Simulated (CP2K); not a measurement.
**Core excitations of ethylene carbonate**

Wanted: line positions and strengths at the O K edge of ethylene carbonate.

Program: CP2K 2026.2. Level of theory: linear-response TDDFT with core-valence separation, all-electron GAPW. Results are calculated unless marked as measured.

## Step 1: The structure

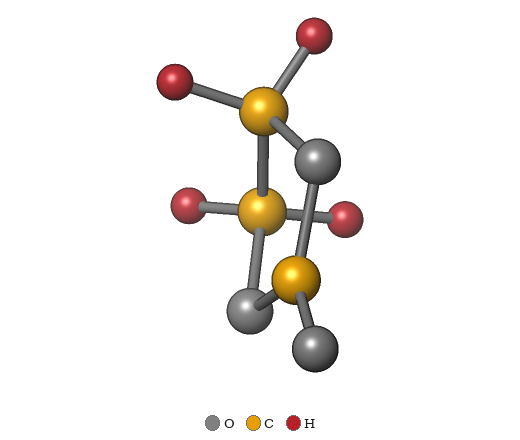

Start, viewed from a free direction; oxygen grey, carbon orange, hydrogen red.

Bond lengths: O1–C2 1.219 Å, C2–O3 1.367 Å, O3–C4 1.415 Å, C4–C5 1.494 Å, C2–O6 1.367 Å, C5–O6 1.415 Å, C4–H7 1.093 Å, C4–H8 1.095 Å, C5–H9 1.093 Å, C5–H10 1.095 Å. Angles: O1–C2–O3 124.5°, O1–C2–O6 124.5°, O3–C2–O6 111.1°, C2–O3–C4 106.5°, O3–C4–C5 102.8°, O3–C4–H7 111.0°, O3–C4–H8 108.6°, C5–C4–H7 112.6°, C5–C4–H8 112.5°, H7–C4–H8 109.1°, C4–C5–O6 102.8°, C4–C5–H9 112.6°, C4–C5–H10 112.5°, O6–C5–H9 111.0°.

## Step 2: Geometry

The start structure is a rough guess, built from the bonding pattern.

Contents of run.inp:

```
&GLOBAL
  PROJECT mol
  RUN_TYPE GEO_OPT
  PRINT_LEVEL LOW
&END GLOBAL
&MOTION
  &GEO_OPT
    OPTIMIZER BFGS
    MAX_ITER 60
    MAX_FORCE 6.0E-4
    MAX_DR 6.0E-3
    RMS_DR 3.0E-3
  &END GEO_OPT
&END MOTION
&FORCE_EVAL
  &DFT
    BASIS_SET_FILE_NAME BASIS_MOLOPT_UZH
    POTENTIAL_FILE_NAME POTENTIAL_UZH
    CHARGE 0
    &MGRID
      CUTOFF 320
      REL_CUTOFF 40
    &END MGRID
    &SCF
      EPS_SCF 1.0E-6
      MAX_SCF 60
    &END SCF
    &XC
      &XC_FUNCTIONAL PBE
      &END XC_FUNCTIONAL
    &END XC
  &END DFT
  &SUBSYS
    &CELL
      ABC 12 12 12
      PERIODIC XYZ
    &END CELL
    &TOPOLOGY
      &CENTER_COORDINATES
      &END CENTER_COORDINATES
    &END TOPOLOGY
    &COORD
      O     2.690100   -0.134500   -0.017900
      C     1.472800   -0.073700   -0.009800
      O     0.650700   -1.082100    0.408800
      C    -0.661900   -0.714300    0.029200
      C    -0.587700    0.776800   -0.020800
      O     0.749900    1.012000   -0.418100
      H    -1.395700   -1.073700    0.755600
      H    -0.879500   -1.156000   -0.949200
      H    -1.291600    1.208100   -0.737700
      H    -0.747100    1.237300    0.960100
    &END COORD
    &KIND O
      BASIS_SET TZV2P-MOLOPT-PBE-GTH-q6
      POTENTIAL GTH-PBE-q6
    &END KIND
    &KIND C
      BASIS_SET TZV2P-MOLOPT-PBE-GTH-q4
      POTENTIAL GTH-PBE-q4
    &END KIND
    &KIND H
      BASIS_SET TZV2P-MOLOPT-PBE-GTH-q1
      POTENTIAL GTH-PBE-q1
    &END KIND
  &END SUBSYS
&END FORCE_EVAL
```

Started as:

```console
$ OMP_NUM_THREADS=2 cp2k.psmp -i run.inp -o run.out
```

Numbers of over 12 decimals in the logs are rounded to 6 here.

The log of the run:

```text
 [... set-up and first SCF ...]
    15 DIIS/Diag.  0.57E-06    1.1     0.00000051       -67.5104440786 -6.27E-12
  *** SCF run converged in    15 steps ***
  Electronic density on regular grids:        -34.0000000368       -0.0000000368
  Core density on regular grids:               33.9999999984       -0.0000000016
  Total charge density on r-space grids:       -0.0000000385
  Total charge density g-space grids:          -0.0000000385
  Overlap energy of the core charge distribution:               1.54303e-06
[...]
Total charge density on r-space grids:        0.0000000975
  Total charge density g-space grids:           0.0000000975
  Overlap energy of the core charge distribution:               1.60569e-06
  Self energy of the core charge distribution:               -170.245365
  Core Hamiltonian energy:                                     50.013303
  Hartree energy:                                              69.869873
  Exchange-correlation energy:                                -17.152710
  Total energy:                                               -67.514897
 ENERGY| Total FORCE_EVAL ( QS ) energy [hartree]            -67.514897
```

It took 10 min on 2 threads of Arm Neoverse V1, shared host; peak memory 1 GiB; 17 min of CPU time.

The optimisation converged. Bond lengths (Å): O1–C2 1.205, C2–O3 1.383, C2–O6 1.377, O3–C4 1.449, C4–C5 1.531, C5–O6 1.450, C–H 1.095 to 1.099.

## Step 3: O K edge, PBEh(45%), aug-cc-pVDZ

One atom of each bonding pattern is excited: O1 (bonded to C) and O3 (bonded to 2 C), counted 2 times.

Contents of run.inp:

```
&GLOBAL
  PROJECT mol
  RUN_TYPE ENERGY
  PRINT_LEVEL LOW
&END GLOBAL
&FORCE_EVAL
  &DFT
    BASIS_SET_FILE_NAME EMSL_BASIS_SETS
    POTENTIAL_FILE_NAME POTENTIAL
    AUTO_BASIS RI_XAS MEDIUM
    CHARGE 0
    &MGRID
      CUTOFF 300
      REL_CUTOFF 50
      NGRIDS 5
    &END MGRID
    &QS
      METHOD GAPW
    &END QS
    &POISSON
      PERIODIC NONE
      PSOLVER WAVELET
    &END POISSON
    &SCF
      SCF_GUESS ATOMIC
      EPS_SCF 1.0E-07
      MAX_SCF 60
    &END SCF
    &XC
      &XC_FUNCTIONAL
        &HYB_GGA_XC_PBEH
          _BETA 0.45
        &END HYB_GGA_XC_PBEH
      &END XC_FUNCTIONAL
      &HF
        FRACTION 0.45
        &MEMORY
          MAX_MEMORY 3600
        &END MEMORY
      &END HF
    &END XC
    &XAS_TDP
      &DONOR_STATES
        DEFINE_EXCITED BY_INDEX
        ATOM_LIST 1 3
        STATE_TYPES 1s 1s
        N_SEARCH 6
        LOCALIZE
      &END DONOR_STATES
      TAMM_DANCOFF T
      N_EXCITED 30
      GRID O 150 200
      &KERNEL
        RI_REGION 3
        &XC_FUNCTIONAL
          &HYB_GGA_XC_PBEH
            _BETA 0.45
          &END HYB_GGA_XC_PBEH
        &END XC_FUNCTIONAL
        &EXACT_EXCHANGE
          FRACTION 0.45
        &END EXACT_EXCHANGE
      &END KERNEL
    &END XAS_TDP
    &LOCALIZE
    &END LOCALIZE
  &END DFT
  &SUBSYS
    &CELL
      ABC 13 13 13
      PERIODIC NONE
    &END CELL
    &TOPOLOGY
      &CENTER_COORDINATES
      &END CENTER_COORDINATES
    &END TOPOLOGY
    &COORD
      O     2.715431   -0.130982   -0.152685
      C     1.514662   -0.075435   -0.074841
      O     0.694822   -1.095866    0.372523
      C    -0.683194   -0.728384    0.117198
      C    -0.616391    0.791537   -0.049591
      O     0.765278    1.025624   -0.422718
      H    -1.291391   -1.051315    0.969096
      H    -1.018564   -1.242031   -0.795204
      H    -1.260581    1.173712   -0.848409
      H    -0.820074    1.333141    0.884632
    &END COORD
    &KIND O
      BASIS_SET aug-cc-pVDZ
      POTENTIAL ALL
    &END KIND
    &KIND C
      BASIS_SET aug-cc-pVDZ
      POTENTIAL ALL
    &END KIND
    &KIND H
      BASIS_SET aug-cc-pVDZ
      POTENTIAL ALL
    &END KIND
  &END SUBSYS
&END FORCE_EVAL
```

The log of the run:

```text
[banner, memory and clock lines left out]
 [... set-up lines ...]
 [... banner ...]
 TOTAL NUMBERS AND MAXIMUM NUMBERS
  Total number of            - Atomic kinds:                                   3
                             - Atoms:                                         10
                             - Shell sets:                                    68
                             - Shells:                                        74
                             - Primitive Cartesian functions:                130
                             - Cartesian basis functions:                    186
                             - Spherical basis functions:                    174
  Maximum angular momentum of the orbital basis functions:                     2
 SCF PARAMETERS         Density guess:                                    ATOMIC
                        max_scf:                                              60
                        max_scf_history:                                       0
                        max_diis:                                              4
                        eps_scf:                                        1.00E-07
                        eps_scf_history:                                0.00E+00
                        eps_diis:                                       1.00E-01
                        eps_eigval:                                     1.00E-05
                        level_shift [a.u.]:                             0.000000
                        Mixing method:                           DIRECT_P_MIXING
                        No outer SCF
 Extrapolation method: initial_guess
 Number of electrons:                                                         46
 Number of occupied orbitals:                                                 23
 Number of molecular orbitals:                                                23
 Number of orbital functions:                                                174
 Number of independent orbital functions:                                    174
 SCF WAVEFUNCTION OPTIMIZATION
  Step     Update method      Time    Convergence         Total energy    Change
     1 P_Mix/Diag. 0.40E+00   12.9     0.42706414      -343.6102647715 -3.44E+02
     2 P_Mix/Diag. 0.40E+00    2.9     0.24902204      -342.8024458145  8.08E-01
     3 P_Mix/Diag. 0.40E+00    2.9     0.15896674      -342.4426365699  3.60E-01
     4 P_Mix/Diag. 0.40E+00    2.9     0.10043621      -342.2738569543  1.69E-01
     5 P_Mix/Diag. 0.40E+00    2.9     0.06344038      -342.1900577932  8.38E-02
     6 DIIS/Diag.  0.56E-02    2.9     0.04692196      -342.1462622065  4.38E-02
     7 DIIS/Diag.  0.13E-02    2.9     0.00009075      -342.0902497294  5.60E-02
     8 DIIS/Diag.  0.12E-02    2.9     0.00111907      -342.0902505886 -8.59E-07
     9 DIIS/Diag.  0.86E-03    3.0     0.00039630      -342.0902544673 -3.88E-06
    10 DIIS/Diag.  0.29E-03    2.9     0.00016716      -342.0902554438 -9.76E-07
    11 DIIS/Diag.  0.17E-04    2.9     0.00001692      -342.0902555211 -7.74E-08
    12 DIIS/Diag.  0.97E-05    3.0     0.00000380      -342.0902555219 -7.96E-10
    13 DIIS/Diag.  0.58E-05    2.9     0.00000283      -342.0902555220 -8.73E-11
    14 DIIS/Diag.  0.36E-05    3.0     0.00000185      -342.0902555220 -1.93E-11
    15 DIIS/Diag.  0.72E-06    3.0     0.00000022      -342.0902555221 -5.74E-12
    16 DIIS/Diag.  0.28E-06    3.0     0.00000011      -342.0902555221  2.27E-13
    17 DIIS/Diag.  0.70E-07    2.9     0.00000002      -342.0902555221 -2.27E-13
  *** SCF run converged in    17 steps ***
  Electronic density on regular grids:        -34.8673596527       11.1326403473
  Core density on regular grids:               46.0000000000       -0.0000000000
  Hard and soft densities (Lebedev):         -207.9240337393     -196.7913928034
  Total Rho_soft + Rho1_hard - Rho1_soft      -46.0000005885
  Total charge density (r-space):              -0.0000005885
  Total Rho_soft + Rho0_soft (g-space):        -0.0000006772
  Overlap energy of the core charge distribution:               5.19255e-06
  Self energy of the core charge distribution:               -311.710496
  Core Hamiltonian energy:                                    -39.629095
  Hartree energy:                                             101.318352
  Exchange-correlation energy:                                -10.451437
  Hartree-Fock Exchange energy:                               -18.726727
  GAPW| Exc from hard and soft atomic rho1:                   -13.969669
  GAPW| local Eh = 1 center integrals:                        -48.921189
  Total energy:                                              -342.090256
  !===========================================================================!
  !                              XAS TDP                                      !
  !    Starting TDDFPT driven X-rays absorption spectroscopy calculations     !
  !===========================================================================!
  # Create and initialize the XAS_TDP environment
 LOCALIZE| The spread relative to a set of orbitals is computed
 LOCALIZE| Orbitals to be localized: Those with index between          1 and        6
 LOCALIZE| Spread defined by the Berry phase operator
 LOCALIZE| Optimal unitary transformation generated by Jacobi algorithm
  XAS_TDP| Reference calculation: Restricted Closed-Shell Kohn-Sham
  XAS_TDP| Tamm-Dancoff Approximation (TDA): On
  XAS_TDP| Transition Dipole Representation: VELOCITY
  XAS_TDP| EPS_PGF_XAS: 1.0E-05 (= EPS_PGF_ORB)
  XAS_TDP| EPS_FILTER: 1.0E-10
  XAS_TDP| Radial Grid(s) Info: Kind,  na,  nr
                                   O, 150, 200
  XAS_TDP| RI Region's Radius:  3.00 Ang
  XAS_TDP| XC Kernel Functional(s) used for the kernel:
 [... set-up lines ...]
  XAS_TDP| Exact Exchange Kernel: Yes
  EXACT_EXCHANGE| Scale: 0.450
  EXACT_EXCHANGE| Potential : Coulomb
  EXACT_EXCHANGE| EPS_SCREENING: 1.0E-08
  XAS_TDP| Overlap matrix occupation:  1.00
  # Localizing core orbitals for better identification
    Spread Functional     sum_in -w_i ln(|z_in|^2)    sum_in w_i(1-|z_in|^2)
                          sum_in w_i(1-|z_in|^2)/n
    Initial Spread (Berry) :                13.6096507870       12.3478790355
                                             2.0579798393
    Localization by iterative Jacobi rotation
    Localization  for spin   1 converged in      2 iterations
    Spread Functional     sum_in -w_i ln(|z_in|^2)    sum_in w_i(1-|z_in|^2)
                          sum_in w_i(1-|z_in|^2)/n
    Total Spread (Berry) :                   0.4555758204        0.4551659990
                                             0.0758609998
  # Diagonalize localized MOs wrt the KS matrix in the subspace of each excited
    atom for better donor state identification.
  # Assign the relevant subset of the    6  lowest energy MOs to excited atoms
                    Associated    Associated        Distance to   MO spread (Ang^2)
  Spin  MO index    atom index     atom kind    MO center (Ang)   -w_i ln(|z_ij|^2)
     1         1             3             O          1.179E-04           1.498E-02
     1         3             1             O          1.377E-04           1.498E-02
  # Integrating the xc kernel on the atomic grids ...
      Excited atom, natoms in RI_REGION:
                 1                    4
                 3                    9
  # Computing the RI 3-center Coulomb integrals ...
  # Computing the RI 3-center Exchange integrals for batch    1(/   1) of 2 atoms of kind: O
  # Start of calculations for donor state of type 1s for atom   1 of kind O
    The following localized MO(s) have been associated with the donor state(s)
    based on the overlap with the components of a minimal STO basis:
                                             Spin   MO index     overlap(sum)
                                                1          3          0.99603
    The next best overlap for spin 1 is 0.00000 for MO with index    1
    Mulliken population analysis retricted to the associated MO(s) yields:
                                                  Spin  MO index     charge
                                                     1         3      0.996
    Calculations done:
    First singlet XAS excitation energy (eV):                528.192502
  # Start of calculations for donor state of type 1s for atom   3 of kind O
    The following localized MO(s) have been associated with the donor state(s)
    based on the overlap with the components of a minimal STO basis:
                                             Spin   MO index     overlap(sum)
                                                1          1          0.99657
    The next best overlap for spin 1 is 0.00000 for MO with index    1
    Mulliken population analysis retricted to the associated MO(s) yields:
                                                  Spin  MO index     charge
                                                     1         1      0.997
    Calculations done:
    First singlet XAS excitation energy (eV):                531.900709
  !===========================================================================!
  !     End of TDDFPT driven X-rays absorption spectroscopy calculations      !
  !===========================================================================!
 ENERGY| Total FORCE_EVAL ( QS ) energy [hartree]           -342.090256
```

Elapsed: 70 s, on 2 threads; peak memory 1.8 GiB.

174 basis functions. The leading line of an atom is its first one with 35 % of the strongest within 2.5 eV of its lowest line over the strength cut. The first lines with a strength over 0.0015, states within 0.01 eV together:

```
                       atom  energy (eV)  states  strength, one atom
           O1 (bonded to C)       528.19       1              0.0386
                                  531.27       1              0.0015
                                  532.93       1              0.0033
                                  533.18       1              0.0074
                                  534.14       1              0.0058
                                  535.44       1              0.0057
                                  535.61       2              0.0058
O3 (bonded to 2 C), 2 alike       531.90       1              0.0204
                                  532.01       1              0.0221
                                  532.97       1              0.0067
                                  533.87       1              0.0231
                                  533.98       1              0.0066
                                  534.89       1              0.0081
                                  535.18       1              0.0065
```

On this uncorrected scale the thresholds (GW2X ionisation energy less its shift, from the run below) lie at O1 533.0 and O3 535.0 eV; lines above them are discretised continuum.

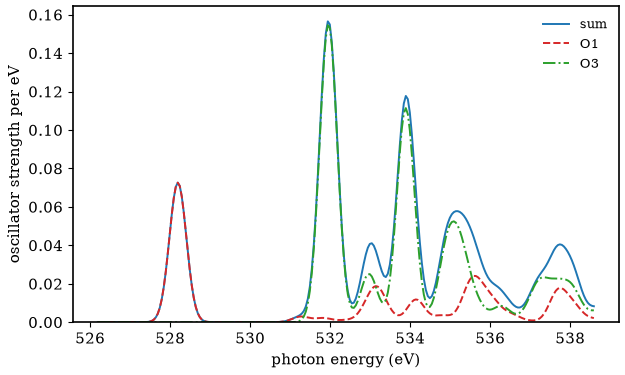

The O K spectrum of all atoms, Gaussian full width 0.5 eV.

## Step 4: GW2X correction, O K edge

Changed: GW2X switched on. The orbitals of the earlier run with this functional and basis are copied in, so most of the SCF is skipped.

run.inp, as its differences from that of step 3:

```diff
@@ -24,3 +24,3 @@
     &SCF
-      SCF_GUESS ATOMIC
+      SCF_GUESS RESTART
       EPS_SCF 1.0E-07
@@ -63,2 +63,4 @@
       &END KERNEL
+      &GW2X
+      &END GW2X
     &END XAS_TDP
```

The log of the run:

```text
 [... SCF ...]
 Total energy:                                              -342.090256
 [...]
  # Start of calculations for donor state of type 1s for atom   1 of kind O
    The following localized MO(s) have been associated with the donor state(s)
    based on the overlap with the components of a minimal STO basis:
                                             Spin   MO index     overlap(sum)
                                                1          3          0.99603
    The next best overlap for spin 1 is 0.00000 for MO with index    1
    Mulliken population analysis retricted to the associated MO(s) yields:
                                                  Spin  MO index     charge
                                                     1         3      0.996
    - GW2X correction for donor MO with spin  1 and MO index    3:
                             iteration                convergence (eV)
                                     1                       16.629895
                                     2                        4.643756
                                     3                        0.124961
                                     4                        0.000074
      Final GW2X shift for this donor MO (eV):   5.123210
    Calculations done:
    First singlet XAS excitation energy (eV):                533.315711
    Ionization potentials for XPS (GW2X):                    538.099932
  # Start of calculations for donor state of type 1s for atom   3 of kind O
    The following localized MO(s) have been associated with the donor state(s)
    based on the overlap with the components of a minimal STO basis:
                                             Spin   MO index     overlap(sum)
                                                1          1          0.99657
    The next best overlap for spin 1 is 0.00000 for MO with index    1
    Mulliken population analysis retricted to the associated MO(s) yields:
                                                  Spin  MO index     charge
                                                     1         1      0.997
    - GW2X correction for donor MO with spin  1 and MO index    1:
                             iteration                convergence (eV)
                                     1                       17.313420
                                     2                        4.338476
                                     3                        0.100449
                                     4                        0.000045
      Final GW2X shift for this donor MO (eV):   4.760382
    Calculations done:
    First singlet XAS excitation energy (eV):                536.661091
    Ionization potentials for XPS (GW2X):                    539.728996
  !===========================================================================!
  !     End of TDDFPT driven X-rays absorption spectroscopy calculations      !
  !===========================================================================!
 ENERGY| Total FORCE_EVAL ( QS ) energy [hartree]           -340.557372
```

The job ended after 26 s (2 threads; peak memory 1.8 GiB).

The closing ENERGY line (-340.557 Ha) differs from the SCF total energy (-342.090 Ha); it is printed after the GW2X step and isn't used here.

Against PBEh(45%) in aug-cc-pVDZ, the leading lines move by +5.13 eV (O1, to 533.32) and +4.76 eV (O3, to 536.66).

```csv
atom,GW2X shift (eV),core ionisation energy (eV),leading line (eV),term value (eV)
O1,5.12,538.10,533.32,4.78
O3,4.76,539.73,536.66,3.07
```

(Continued in part 2 of 2.)

[Banner, clock and machine lines of the logs are left out without a mark of their own.]

[Logs are printed without paths, hosts, clocks, repeated set-up lines and the standing remarks that a program may print on its own settings, such as how far it seeks lower states.]

[Hosts, paths, dates, database ids (printed as entryN), source tags and the programs' standing remarks are cut or masked in the printed files.]
